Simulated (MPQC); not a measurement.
**CH2BCl (SMILES B[C]Cl) at ROBPBE/pc-1**

What is the vertical ionisation energy of CH2BCl at ROBPBE/pc-1? 

The calculation is run with MPQC 2.3.1.

**1. The structure to begin with**

The species is CH2BCl (5 atoms), meant as a triplet with charge 0. As SMILES, `B[C]Cl`. The shape is that of a GFN2-xTB optimisation.

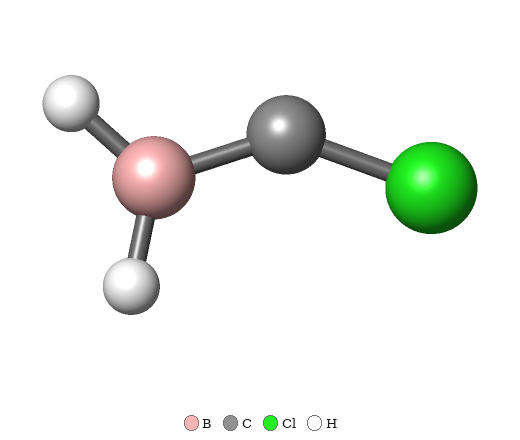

The structure, seen from a chosen angle (boron pink, carbon grey, chlorine green, hydrogen white).

**2. A single-point energy at ROBPBE/pc-1**

Contents of mol.in:

```
% CH2BCl
molecule<Molecule>: (
   symmetry = c1
   unit = bohr
   { atoms geometry } = {
      B  [ 0.78268677   0.26337113  -0.89293339 ]
      C  [ -0.92112810   0.53078627   1.29395217 ]
      Cl [ -2.77908793  -1.10193710   3.12367949 ]
      H  [ 1.08797202  -1.73017655  -1.83259970 ]
      H  [ 1.82955724   2.03795624  -1.69211746 ]
   }
)
basis<GaussianBasisSet>: (
   name = "pc-1"
   molecule = $:molecule
   basisdir = "."
   puream = yes
)
mpqc: (
   checkpoint = no
   savestate = no
   restart = no
   do_energy = yes
   do_gradient = no
   optimize = no
   mole<HSOSKS>: (
      molecule = $:molecule
      basis = $:basis
      total_charge = 0
      multiplicity = 3
      memory = 1000000000
      print_evals = yes
      print_npa = yes
      maxiter = 60
      functional<SumDenFunctional>: (
         a0 = 0
         coefs = [ 1 1 1 ]
         funcs: [ <SlaterXFunctional>: () <Becke88XFunctional>: () <PBECFunctional>: () ]
      )
      integrator<RadialAngularIntegrator>: ( grid = xfine )
      guess_wavefunction<HSOSHF>: (
         molecule = $:molecule
         total_charge = 0
         multiplicity = 3
         memory = 1000000000
         value_accuracy = 1e-3
         basis<GaussianBasisSet>: (
            name = "STO-3G"
            molecule = $:molecule
         )
      )
   )
)
```

The basis set pc-1 is read from a file made from the Basis Set Exchange's data (not shown).

Launch:

```console
$ mpqc mol.in > mol.out
```

The program printed:

```text
MPQC: Massively Parallel Quantum Chemistry
[...]
      HSOSSCF::init: total charge = 0
[...]
      iter     1 energy = -516.7987445548 delta = 4.68413e-01
[...]
  Integrated electron density error = 0.000220048845
  iter     1 energy = -523.8583750585 delta = 1.71793e-01
  Integrated electron density error = -0.000034364248
  iter     2 energy = -524.1128364428 delta = 3.68174e-02
[...]
  Integrated electron density error = -0.000000341472
  iter     9 energy = -524.1266614903 delta = 1.95746e-05
  Integrated electron density error = -0.000000064608
  iter    10 energy = -524.1266627112 delta = 7.22855e-06
  Integrated electron density error = -0.000000064611
  iter    11 energy = -524.1266627160 delta = 3.25631e-06
  Integrated electron density error = -0.000000064612
  iter    12 energy = -524.1266627170 delta = 1.49825e-06
[...]
  LUMO is    17   A =  -0.027592
  total scf energy = -524.1266627170
Value of the MolecularEnergy: -524.1266627170
[...]
        symmetry = c1
[...]
        nbasis = 56
[...]
```

It took 44 s on 1 thread of Intel Xeon at 2.50GHz (Skylake/Cascade Lake), shared host.

**3. The doublet cation, same level**

Contents of input.in:

```
molecule<Molecule>: (
  symmetry = c1
  unit = bohr
  { atoms geometry } = {
    B  [ 0.78268677   0.26337113  -0.89293339 ]
    C  [ -0.92112810   0.53078627   1.29395217 ]
    Cl [ -2.77908793  -1.10193710   3.12367949 ]
    H  [ 1.08797202  -1.73017655  -1.83259970 ]
    H  [ 1.82955724   2.03795624  -1.69211746 ]
  }
)
basis<GaussianBasisSet>: (
  name = "pc-1"
  molecule = $:molecule
  basisdir = "."
  puream = yes
)
mpqc: (
  checkpoint = no
  savestate = no
  restart = no
  do_energy = yes
  do_gradient = no
  optimize = no
  mole<HSOSKS>: (
    molecule = $:molecule
    basis = $:basis
    total_charge = 1
    multiplicity = 2
    memory = 1000000000
    print_evals = yes
    print_npa = yes
    maxiter = 60
    functional<SumDenFunctional>: (
      a0 = 0
      coefs = [ 1 1 1 ]
      funcs: [ <SlaterXFunctional>: () <Becke88XFunctional>: () <PBECFunctional>: () ]
    )
    integrator<RadialAngularIntegrator>: ( grid = xfine )
    guess_wavefunction<HSOSHF>: (
      molecule = $:molecule
      total_charge = 1
      multiplicity = 2
      memory = 1000000000
      value_accuracy = 1e-3
      basis<GaussianBasisSet>: (
        name = "STO-3G"
        molecule = $:molecule
      )
    )
  )
)
```

The basis set pc-1 is read from a file made from the Basis Set Exchange's data (not shown).

Launch:

```console
$ mpqc -o input.out input.in
```

The program printed:

```text
MPQC: Massively Parallel Quantum Chemistry
[...]
      HSOSSCF::init: total charge = 1
[...]
      iter     1 energy = -516.5526177330 delta = 4.58930e-01
[...]
  Integrated electron density error = 0.000221334505
  iter     1 energy = -523.5586413639 delta = 1.70150e-01
  Integrated electron density error = -0.000026121977
  iter     2 energy = -523.7730116988 delta = 3.49524e-02
[...]
  Integrated electron density error = -0.000000057457
  iter    13 energy = -523.7973853098 delta = 4.97704e-06
  Integrated electron density error = -0.000000057457
  iter    14 energy = -523.7973853148 delta = 2.85909e-06
  Integrated electron density error = -0.000000057455
  iter    15 energy = -523.7973853164 delta = 1.70827e-06
  Integrated electron density error = -0.000000057456
  iter    16 energy = -523.7973853171 delta = 1.05576e-06
[...]
  LUMO is    16   A =  -0.450058
  total scf energy = -523.7973853171
Value of the MolecularEnergy: -523.7973853171
[...]
        symmetry = c1
[...]
        nbasis = 56
[...]
```

It took 71 s on 1 thread of Intel Xeon at 2.50GHz (Skylake/Cascade Lake), shared host; peak memory 0.26 GiB.

**4. What came out**

Level: ROBPBE/pc-1.

| quantity | value |
| --- | --- |
| triplet CH2BCl: total energy | -524.12666 Eh |
| doublet cation: total energy | -523.79739 Eh |
| vertical ionisation energy (to the doublet cation) | 8.960 eV |

What this shows: Removing an electron at fixed nuclei costs 8.96 eV (207 kcal/mol).
